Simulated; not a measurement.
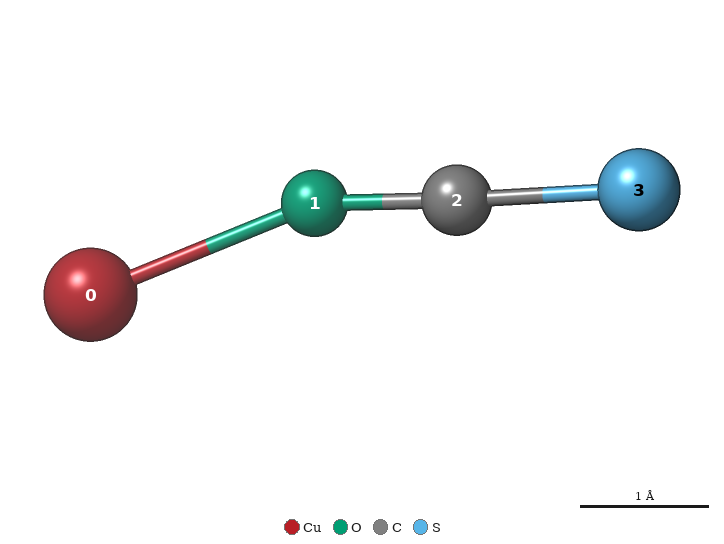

The structure as it stands in the input. Atoms are numbered from 0, in the order of the input.

Input:

```yaml
crystal:
  periodic: [false, false, false]
  atoms:
    - {symbol: Cu, position_ang: [-0.105000, -0.061100, -2.373000]}
    - {symbol: O, position_ang: [-0.281800, -0.155900, -0.456300]}
    - {symbol: C, position_ang: [0.020800, 0.014300, 0.681100]}
    - {symbol: S, position_ang: [0.365900, 0.202700, 2.148200]}
basis:
  gaussian: {orbitals: def2-SVP}
total_charge: 1
hamiltonian: {xc: pbe, dispersion: d4}
relax: {f_tol: 0.03, max_steps: 250}
```

Command:

```sh
dft run in.yaml --threads 4 --pin off --events-out ev --progress --plain --max-ram 9574MiB
```

What the program printed (its end):

```
mean field -58526.24107212 eV, -2150.7996888894 hartree, gradient 1.3e-5 eV, S^2 0.000000; 1 other end points of the search recorded, 0 dependent functions left out
the calculation of the forces begins
reference -58526.24112339 eV, -2150.7996907734 hartree; 29, 29 occupied and 48, 48 virtual orbitals, 890 factors
Total energy: -58526.32791232 eV, -2150.8028802078 hartree
Atom 0 at    -0.140778    -0.080609    -2.379691 Å, force    -0.001660    -0.000938     0.007103 eV/Å
Atom 1 at    -0.232932    -0.128168    -0.481809 Å, force     0.008628     0.003792     0.021468 eV/Å
Atom 2 at     0.029398     0.016954     0.678985 Å, force    -0.003112     0.000098    -0.016201 eV/Å
Atom 3 at     0.344212     0.191823     2.182515 Å, force    -0.003856    -0.002952    -0.012369 eV/Å
Dipole moment:     0.010077     0.004313    -0.785091 e Å
```

The run behind this (4 atoms in its input) took 2.5 s (wall time) on 4 threads of Intel Xeon 6975P-C. The host was shared, so the time is rough. The program was a development build.
